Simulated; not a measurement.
# Run report: AlHCl$_{3}$F, nudged elastic band

- system: AlHCl$_{3}$F
- method: UKS BLYP-D4/cc-pVDZ

One setting was made poor on purpose. It belongs to a series of runs on one base structure; here: band between the two ends. Figures and captions count atoms from 1; the log counts them from 0 in places.

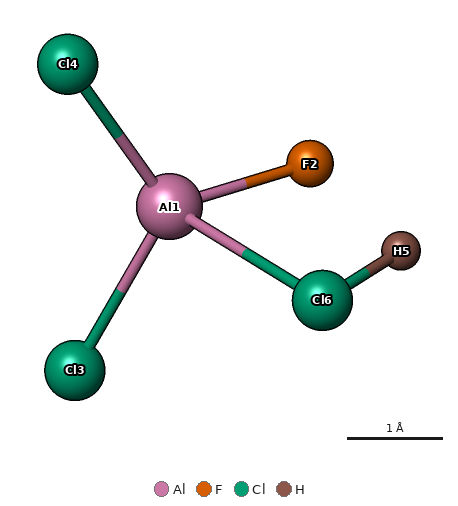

*The structure as given in the input (ball-and-stick view, seen at a tilt; atoms are numbered from 1 in the order of the input). Sticks mark near contacts.*

### Input file
```yaml
crystal:
  periodic: [false, false, false]
  atoms:
    - { symbol: Al, position_ang: [-0.544418, -0.395357, 0.272685] }
    - { symbol: F, position_ang: [-1.058363, 1.166333, -0.222131] }
    - { symbol: Cl, position_ang: [-0.94756, -2.028806, -1.028558] }
    - { symbol: Cl, position_ang: [-0.208553, -0.715926, 2.348359] }
    - { symbol: H, position_ang: [0.975361, 1.498587, -0.794345] }
    - { symbol: Cl, position_ang: [1.783633, 0.475068, -0.57611] }
magnetization:
  spin_polarized: true
basis:
  gaussian: { orbitals: cc-pVDZ }
hamiltonian:
  xc: blyp
  dispersion: d4
neb:
  order_check: false
  images: 7
  f_tol: 0.05
  max_iterations: 60
  max_displacement: 0.5
  optimiser: lbfgs
  final_atoms:
    - { symbol: Al, position_ang: [-0.03227797, -0.55164409, 0.22126516] }
    - { symbol: F, position_ang: [-0.69620887, 1.28405235, -0.34801156] }
    - { symbol: Cl, position_ang: [-1.05793411, -1.90828597, -1.05499366] }
    - { symbol: Cl, position_ang: [-0.31623848, -0.59298279, 2.32819483] }
    - { symbol: H, position_ang: [0.21000069, 1.53493293, -0.63982924] }
    - { symbol: Cl, position_ang: [1.89275874, 0.23382657, -0.50672553] }
  initial_path:
    images:
      - { positions_ang: [[-0.544418, -0.395357, 0.272685], [-1.058363, 1.166333, -0.222131], [-0.94756, -2.028806, -1.028558], [-0.208553, -0.715926, 2.348359], [0.975361, 1.498587, -0.794345], [1.783633, 0.475068, -0.57611]] }
      - { positions_ang: [[-0.48413553, -0.45677262, 0.28436002], [-0.98859941, 1.20225728, -0.2514213], [-0.95568179, -1.98679969, -1.05370942], [-0.21355179, -0.66915773, 2.34268795], [0.82921201, 1.44975033, -0.74579571], [1.81285651, 0.46062144, -0.57622154]] }
      - { positions_ang: [[-0.42385306, -0.51818825, 0.29603504], [-0.91883583, 1.23818155, -0.2807116], [-0.96380357, -1.94479338, -1.07886084], [-0.21855058, -0.62238946, 2.33701689], [0.68306302, 1.40091366, -0.69724641], [1.84208002, 0.44617488, -0.57633308]] }
      - { positions_ang: [[-0.36357059, -0.57960387, 0.30771006], [-0.84907224, 1.27410583, -0.31000189], [-0.97192536, -1.90278707, -1.10401227], [-0.22354937, -0.57562119, 2.33134584], [0.53691403, 1.35207699, -0.64869712], [1.87130353, 0.43172832, -0.57644463]] }
      - { positions_ang: [[-0.30328812, -0.6410195, 0.31938509], [-0.77930866, 1.3100301, -0.33929219], [-0.98004714, -1.86078076, -1.12916369], [-0.22854816, -0.52885292, 2.32567479], [0.39076503, 1.30324032, -0.60014783], [1.90052704, 0.41728176, -0.57655617]] }
      - { positions_ang: [[-0.23553558, -0.61867565, 0.29485511], [-0.75853371, 1.30353566, -0.34147203], [-0.99951888, -1.87265706, -1.11062118], [-0.25047074, -0.54488539, 2.3263048], [0.34557395, 1.36116347, -0.61006818], [1.89858497, 0.37141796, -0.55909851]] }
      - { positions_ang: [[-0.16778304, -0.59633179, 0.27032512], [-0.73775876, 1.29704122, -0.34365188], [-1.01899063, -1.88453336, -1.09207868], [-0.27239332, -0.56091786, 2.32693481], [0.30038286, 1.41908662, -0.61998853], [1.89664289, 0.32555417, -0.54164085]] }
      - { positions_ang: [[-0.10003051, -0.57398794, 0.24579514], [-0.71698382, 1.29054679, -0.34583172], [-1.03846237, -1.89640967, -1.07353617], [-0.2943159, -0.57695032, 2.32756482], [0.25519177, 1.47700978, -0.62990888], [1.89470082, 0.27969037, -0.52418319]] }
      - { positions_ang: [[-0.03227797, -0.55164409, 0.22126516], [-0.69620887, 1.28405235, -0.34801156], [-1.05793411, -1.90828597, -1.05499366], [-0.31623848, -0.59298279, 2.32819483], [0.21000069, 1.53493293, -0.63982924], [1.89275874, 0.23382657, -0.50672553]] }
```

Hardware: 2 threads of Intel Xeon (Granite Rapids), 16 GiB of memory available, shared host.

Run as:
```bash
dft run input.yaml --threads 2 --pin off --max-ram 3072MiB --backend cpu --events-out ev --progress --plain --runs-dir out
```

### The program's output
```
Engine: dft, x86_64-unknown-linux-gnu
Functional definition: BLYP
  parameter beta = 0.0042
  parameter a = 0.04918
  parameter b = 0.132
  parameter c = 0.2533
  parameter d = 0.349
  exchange = b88_x(beta = beta)
  correlation = lyp_c(a = a, b = b, c = c, d = d)
1239 factors; their error is unknown
mean field evaluation 1: about -46900.6088 eV, gradient 3.0e1 eV
mean field evaluation 2: about -46885.4672 eV, gradient 7.5e1 eV
mean field evaluation 4: about -46903.8218 eV, gradient 3.0e0 eV
mean field evaluation 8: about -46903.8653 eV, gradient 4.0e-2 eV
mean field evaluation 16: about -46903.7806 eV, gradient 2.4e-5 eV
mean field -46903.78064844 eV, -1723.6821463059 hartree, gradient 2.4e-5 eV, S^2 0.000000; 0 other end points of the search recorded, 0 dependent functions left out
the calculation of the forces begins
reference -46903.78099371 eV, -1723.6821589942 hartree; 37, 37 occupied and 54, 54 virtual orbitals, 1239 factors
1239 factors; their error is unknown
mean field -46903.82277704 eV, -1723.6836945033 hartree, gradient 3.6e-5 eV, S^2 0.000000; 0 other end points of the search recorded, 0 dependent functions left out
[... from here on the field's lines of each further geometry are left out, up to the last ...]
NEB iter   1: max|band force component| = 3.345e0 eV/Å  barrier→ = 0.8054 eV  barrier← = 0.8549 eV  Δτ_max = 0.0555 Å  (238 SCF iters)
NEB iter   2: max|band force component| = 2.417e0 eV/Å  barrier→ = 0.4337 eV  barrier← = 0.4832 eV  Δτ_max = 0.1618 Å  (196 SCF iters)
NEB iter   3: max|band force component| = 1.528e0 eV/Å  barrier→ = 0.1600 eV  barrier← = 0.2095 eV  Δτ_max = 0.0483 Å  (204 SCF iters)
NEB iter   4: max|band force component| = 3.822e-1 eV/Å  barrier→ = 0.0947 eV  barrier← = 0.1442 eV  CI = image 3  Δτ_max = 0.0059 Å  (195 SCF iters)
NEB iter   5: max|band force component| = 2.492e-1 eV/Å  barrier→ = 0.0924 eV  barrier← = 0.1419 eV  CI = image 3  Δτ_max = 0.0173 Å  (184 SCF iters)
NEB iter   6: max|band force component| = 1.710e-1 eV/Å  barrier→ = 0.0902 eV  barrier← = 0.1397 eV  CI = image 3  Δτ_max = 0.0141 Å  (194 SCF iters)
NEB iter   7: max|band force component| = 3.201e-1 eV/Å  barrier→ = 0.0887 eV  barrier← = 0.1382 eV  CI = image 3  Δτ_max = 0.0048 Å  (190 SCF iters)
NEB iter   8: max|band force component| = 1.147e-1 eV/Å  barrier→ = 0.0884 eV  barrier← = 0.1379 eV  CI = image 3  Δτ_max = 0.0065 Å  (154 SCF iters)
NEB iter   9: max|band force component| = 2.099e-1 eV/Å  barrier→ = 0.0875 eV  barrier← = 0.1370 eV  CI = image 3  Δτ_max = 0.0031 Å  (174 SCF iters)
NEB iter  10: max|band force component| = 9.304e-2 eV/Å  barrier→ = 0.0873 eV  barrier← = 0.1368 eV  CI = image 3  Δτ_max = 0.0063 Å  (151 SCF iters)
NEB iter  11: max|band force component| = 2.101e-1 eV/Å  barrier→ = 0.0864 eV  barrier← = 0.1359 eV  CI = image 3  Δτ_max = 0.0031 Å  (164 SCF iters)
NEB iter  12: max|band force component| = 7.968e-2 eV/Å  barrier→ = 0.0862 eV  barrier← = 0.1357 eV  CI = image 3  Δτ_max = 0.0049 Å  (152 SCF iters)
NEB iter  13: max|band force component| = 1.858e-1 eV/Å  barrier→ = 0.0856 eV  barrier← = 0.1351 eV  CI = image 3  Δτ_max = 0.0027 Å  (160 SCF iters)
NEB iter  14: max|band force component| = 6.718e-2 eV/Å  barrier→ = 0.0854 eV  barrier← = 0.1349 eV  CI = image 3  Δτ_max = 0.0038 Å  (144 SCF iters)
NEB iter  15: max|band force component| = 1.533e-1 eV/Å  barrier→ = 0.0850 eV  barrier← = 0.1344 eV  CI = image 3  Δτ_max = 0.0023 Å  (153 SCF iters)
NEB iter  16: max|band force component| = 5.956e-2 eV/Å  barrier→ = 0.0848 eV  barrier← = 0.1343 eV  CI = image 3  Δτ_max = 0.0042 Å  (142 SCF iters)
NEB iter  17: max|band force component| = 1.618e-1 eV/Å  barrier→ = 0.0843 eV  barrier← = 0.1338 eV  CI = image 3  Δτ_max = 0.0024 Å  (159 SCF iters)
NEB iter  18: max|band force component| = 5.057e-2 eV/Å  barrier→ = 0.0842 eV  barrier← = 0.1337 eV  CI = image 3  Δτ_max = 0.0025 Å  (141 SCF iters)
NEB iter  19: max|band force component| = 1.141e-1 eV/Å  barrier→ = 0.0839 eV  barrier← = 0.1334 eV  CI = image 3  Δτ_max = 0.0017 Å  (145 SCF iters)
NEB iter  20: max|band force component| = 4.530e-2 eV/Å  barrier→ = 0.0838 eV  barrier← = 0.1333 eV  CI = image 3  Δτ_max = 0.0292 Å  (141 SCF iters)
NEB iter  21: max|band force component| = 9.710e-2 eV/Å  barrier→ = 0.0820 eV  barrier← = 0.1315 eV  CI = image 3  Δτ_max = 0.0301 Å  (28 SCF iters)
the calculation of the forces begins
reference -46903.81704566 eV, -1723.6834838788 hartree; 37, 37 occupied and 54, 54 virtual orbitals, 1239 factors
1239 factors; their error is unknown
mean field evaluation 992: about -46903.6921 eV, gradient 9.9e-6 eV
mean field -46903.69212151 eV, -1723.6788930011 hartree, gradient 9.9e-6 eV, S^2 0.000000; 1 other end points of the search recorded, 0 dependent functions left out
the calculation of the forces begins
reference -46903.69246169 eV, -1723.6789055025 hartree; 37, 37 occupied and 54, 54 virtual orbitals, 1239 factors
NEB iter  22: max|band force component| = 1.393e-2 eV/Å  barrier→ = 0.0820 eV  barrier← = 0.1315 eV  CI = image 3  Δτ_max = 0.0000 Å  (381 SCF iters)
```

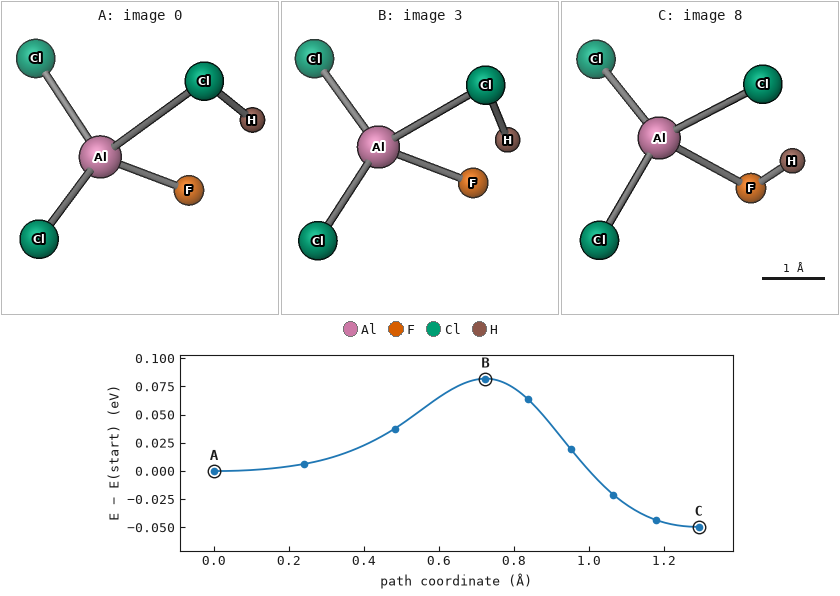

*Images of the last band (counted from 0; ball-and-stick, seen at a tilt) above the energy along the path; the line is a cubic interpolation that uses the forces.*

The highest image is number 3, 0.082 eV above the start and 0.131 eV above the end (the climbing image); the end lies 0.049 eV below the start. The path is 1.29 Å long. The band converged in 22 iterations.

```
Total energy: -46904.08628616 eV, -1723.6933782849 hartree
Atom 0 at    -0.277131    -0.443534     0.232972 Å, force    -0.001245    -0.000136     0.000153 eV/Å
Atom 1 at    -0.733552     1.247536    -0.324298 Å, force    -0.007946     0.000493     0.001548 eV/Å
Atom 2 at    -1.007701    -1.960606    -1.057611 Å, force     0.000393     0.000644     0.000903 eV/Å
Atom 3 at    -0.263716    -0.638692     2.345451 Å, force     0.000005     0.000017    -0.001270 eV/Å
Atom 4 at     0.508126     1.317884    -0.623255 Å, force     0.000857     0.001920    -0.000725 eV/Å
Atom 5 at     1.774075     0.477310    -0.573358 Å, force     0.007937    -0.002939    -0.000609 eV/Å
Dipole moment:     0.167915     0.247213    -0.132704 e Å
this run last wrote the band of iteration 22 to [file]; this run last wrote the band within `neb.f_tol` of iteration 20 to [file]
```

### The last band as extended XYZ (Å, eV, eV/Å)
```
6
Properties=species:S:1:pos:R:3:forces:R:3 image=0 energy=-46904.16793
Al   -0.5444   -0.3954    0.2727   -0.0008  -0.0033   0.0004
F    -1.0584    1.1663   -0.2221   -0.0015   0.0095  -0.0022
Cl   -0.9476   -2.0288   -1.0286    0.0015  -0.0028  -0.0008
Cl   -0.2086   -0.7159    2.3484    0.0023  -0.0012   0.0013
H     0.9754    1.4986   -0.7943    0.0010  -0.0044   0.0006
Cl    1.7836    0.4751   -0.5761   -0.0024   0.0022   0.0008
6
Properties=species:S:1:pos:R:3:forces:R:3 image=1 energy=-46904.16160
Al   -0.4886   -0.4000    0.2626   -0.0202   0.0053   0.0016
F    -0.9444    1.1906   -0.2558   -0.0334  -0.0027   0.0087
Cl   -0.9616   -2.0084   -1.0419    0.0042  -0.0062   0.0056
Cl   -0.2200   -0.6909    2.3496    0.0030  -0.0084  -0.0014
H     0.8186    1.4065   -0.7262    0.0387   0.0137  -0.0137
Cl    1.7962    0.5020   -0.5885    0.0077  -0.0016  -0.0007
6
Properties=species:S:1:pos:R:3:forces:R:3 image=2 energy=-46904.13024
Al   -0.3943   -0.4137    0.2472   -0.1056   0.0311   0.0098
F    -0.8348    1.2129   -0.2884   -0.0851  -0.0300   0.0301
Cl   -0.9836   -1.9818   -1.0553    0.0182  -0.0188   0.0052
Cl   -0.2391   -0.6595    2.3491    0.0178  -0.0198   0.0029
H     0.6674    1.3312   -0.6638    0.1515   0.0063  -0.0350
Cl    1.7845    0.5107   -0.5890    0.0031   0.0312  -0.0130
6
Properties=species:S:1:pos:R:3:forces:R:3 image=3 energy=-46904.08595
Al   -0.2771   -0.4435    0.2330   -0.0012  -0.0001   0.0002
F    -0.7336    1.2475   -0.3243   -0.0079   0.0005   0.0015
Cl   -1.0077   -1.9606   -1.0576    0.0004   0.0006   0.0009
Cl   -0.2637   -0.6387    2.3455    0.0000   0.0000  -0.0013
H     0.5081    1.3179   -0.6233    0.0009   0.0019  -0.0007
Cl    1.7741    0.4773   -0.5734    0.0079  -0.0029  -0.0006
6
Properties=species:S:1:pos:R:3:forces:R:3 image=4 energy=-46904.10427
Al   -0.2242   -0.4637    0.2293    0.1516  -0.0510  -0.0146
F    -0.7004    1.2671   -0.3393    0.0828   0.0506  -0.0376
Cl   -1.0170   -1.9523   -1.0580   -0.0220   0.0166   0.0015
Cl   -0.2737   -0.6311    2.3437   -0.0230   0.0149  -0.0030
H     0.4321    1.3379   -0.6145   -0.2150   0.0620   0.0232
Cl    1.7833    0.4419   -0.5613    0.0256  -0.0932   0.0306
6
Properties=species:S:1:pos:R:3:forces:R:3 image=5 energy=-46904.14842
Al   -0.1693   -0.4864    0.2261    0.2054  -0.0862  -0.0123
F    -0.6824    1.2840   -0.3499    0.0569   0.0574  -0.0345
Cl   -1.0285   -1.9427   -1.0569   -0.0296   0.0265   0.0016
Cl   -0.2856   -0.6227    2.3411   -0.0315   0.0233  -0.0072
H     0.3649    1.3721   -0.6131   -0.2571   0.1283   0.0064
Cl    1.8010    0.3957   -0.5474    0.0559  -0.1493   0.0459
6
Properties=species:S:1:pos:R:3:forces:R:3 image=6 energy=-46904.18884
Al   -0.1156   -0.5113    0.2241    0.1387  -0.0621  -0.0073
F    -0.6807    1.2928   -0.3537    0.0102   0.0198  -0.0092
Cl   -1.0403   -1.9315   -1.0559   -0.0213   0.0218   0.0007
Cl   -0.2978   -0.6133    2.3376   -0.0230   0.0193  -0.0066
H     0.3087    1.4192   -0.6192   -0.1581   0.1160  -0.0107
Cl    1.8258    0.3440   -0.5330    0.0534  -0.1148   0.0331
6
Properties=species:S:1:pos:R:3:forces:R:3 image=7 energy=-46904.21130
Al   -0.0691   -0.5355    0.2235    0.0581  -0.0150  -0.0097
F    -0.6875    1.2908   -0.3517   -0.0095  -0.0026   0.0048
Cl   -1.0506   -1.9181   -1.0571   -0.0096   0.0056   0.0015
Cl   -0.3079   -0.6011    2.3337   -0.0104   0.0055  -0.0002
H     0.2581    1.4733   -0.6291   -0.0528   0.0604  -0.0128
Cl    1.8571    0.2905   -0.5194    0.0241  -0.0540   0.0164
6
Properties=species:S:1:pos:R:3:forces:R:3 image=8 energy=-46904.21743
Al   -0.0323   -0.5516    0.2213    0.0070  -0.0087  -0.0015
F    -0.6962    1.2841   -0.3480    0.0001   0.0036   0.0041
Cl   -1.0579   -1.9083   -1.0550   -0.0017  -0.0015  -0.0026
Cl   -0.3162   -0.5930    2.3282    0.0002   0.0022   0.0022
H     0.2100    1.5349   -0.6398    0.0043   0.0019  -0.0065
Cl    1.8928    0.2338   -0.5067   -0.0099   0.0025   0.0043
```

### Summary

```json
{"quantity": "outcome", "value": "converged"}
{"quantity": "highest image above the start", "value": "0.082 eV"}
{"quantity": "highest image above the end", "value": "0.132 eV"}
{"quantity": "wall time", "value": "3.6 min (CPU time 7 min)"}
{"quantity": "peak memory", "value": "0.2 GiB"}
```

### Notes

A deliberately poor setting: step length. Whether the highest image is a saddle point, and of what order, was not checked.
